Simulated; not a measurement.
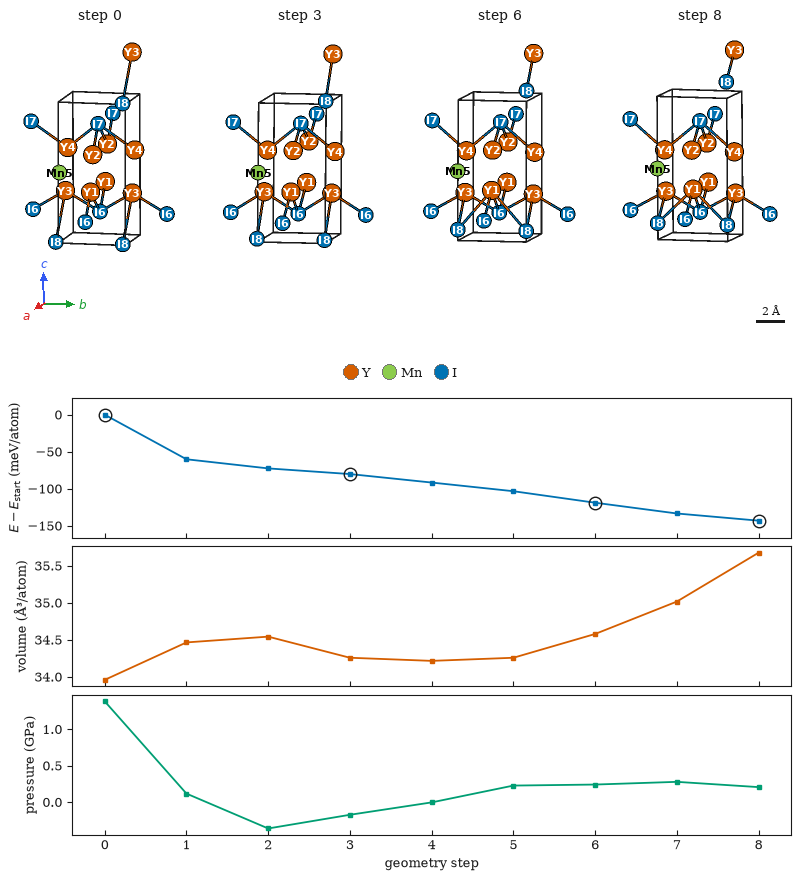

Frames of a relaxation of crystalline Y₄MnI₃ (a generated structure, set up in P1) (coarse preliminary run), marked on the history of the run. A ball-and-stick model of the cell of the calculation, seen slightly off an axis.

The calculation used an electronic-structure code, DFT PBE, scalar-relativistic, plane waves, PAW.

Input file:
```yaml
crystal:
  lattice:
    - [5.0327841194, 0.0514121358, 0.0190343854]
    - [0.0514121358, 5.1021721497, 0.0059588182]
    - [0.0385485296, 0.0120678275, 10.5811499188]
  atoms:
    - { symbol: "Y", position: [0.9801042699, 0.4775567, 0.3677799553], spin: -0.25 }
    - { symbol: "Y", position: [1.0617813538, 0.5287803236, 0.6410902312], spin: -0.25 }
    - { symbol: "Y", position: [0.4931234869, -0.005683915, 0.3340769902], spin: -0.25 }
    - { symbol: "Y", position: [0.491943589, 0.0296622067, 0.6402387542], spin: -0.25 }
    - { symbol: Mn, position: [0.9872033875, 0.0136233776, 0.4992500713], spin: 2.87 }
    - { symbol: I, position: [0.4772420652, 0.5068409023, 0.1928074579] }
    - { symbol: I, position: [0.550891146, 0.4964876045, 0.821017935] }
    - { symbol: I, position: [-0.0422892984, 0.9527328004, 1.0037386049] }
basis:
  ecutwfc: 420
kpoints:
  mp_grid: { grid: [4, 4, 2] }
hamiltonian:
  xc: pbe
scf:
  occupations: { method: gaussian, width: 0.1 }
output:
  forces: true
  stress: true
  eigenvalues: true
  populations: true
magnetization:
  spin_polarized: true
relax:
  adjacent_minimum: "off"
  f_tol: 0.015
  max_steps: 120
  cell: { stress_tol: 0.15 }
```

Launched with:
```bash
dft run input.yaml --threads 1 --pin off --max-ram 2560MiB --backend cpu --events-out ev --progress --plain --runs-dir out
```

Q: What happens along the run?

A: The run was cut off at its time limit before the relaxation converged, so the last structure is only a point on the way. The energy falls by 143 meV per atom in 8 geometry steps. Largest force component: 1.3 eV/Å at the start, 0.18 eV/Å at the end. Pressure: 1.38 GPa at the start and 0.21 GPa at the end. I8 moves most relative to the cell: 1.25 Å along [1 1 3]. By element the largest moves are I 1.25 Å, Y 0.49 Å, Mn 0.22 Å. Cell: a 5.033 → 4.989 Å (−0.9 %), b 5.102 → 5.302 Å (+3.9 %), c 10.581 → 10.853 Å (+2.6 %), α 89.9° → 89.2°, β 89.6° → 83.9°, γ 88.8° → 89.8°. Volume +5.1 %. Some distances before and after: Y3–I8 4.437 → 3.236 Å, Y1–I8 4.700 → 3.723 Å, Y3–I8 (another image) 4.194 → 3.297 Å, Y1–I8 (another image) 4.548 → 3.693 Å. New near contacts form: Y1–I8 (4.55 → 3.69 Å), Y1–I8 (4.70 → 3.72 Å), Y3–I8 (4.44 → 3.24 Å). Bond angles that change, for instance: Y2–I7–Y4 76.2° → 67.9°, I7–Y4–I7 105.4° → 99.7°, Y4–I7–Y4 105.4° → 99.7°. The space group stays P1 (No. 1). From step 0 to 3: I8 moves most (0.31 Å), volume +0.9 %, energy −80.2 meV per atom. From step 3 to 6: I8 moves most (0.59 Å), volume +0.9 %, energy −38.7 meV per atom. From step 6 to 8: I8 moves most (0.40 Å), volume +3.2 %, energy −24.2 meV per atom.

```
step  E − E(0), meV/atom  largest force component, eV/Å  pressure, GPa  volume, Å³/atom
   0                0.00                         1.2819           1.38           33.959
   1              -60.20                         0.3040           0.12           34.465
   2              -72.53                         0.4309          -0.36           34.543
   3              -80.16                         0.2258          -0.17           34.258
   4              -91.63                         0.3458           0.00           34.216
   5             -103.33                         0.3462           0.23           34.258
   6             -118.88                         0.3122           0.24           34.579
   7             -133.41                         0.1997           0.28           35.016
   8             -143.10                         0.1767           0.21           35.676
```

The PBE cell relaxation behind this (8 atoms in its input) was stopped at its time limit after 9.3 min of wall time on one thread of Intel Xeon 6975P-C (Granite Rapids). The host was shared with other jobs. The program was a development build.
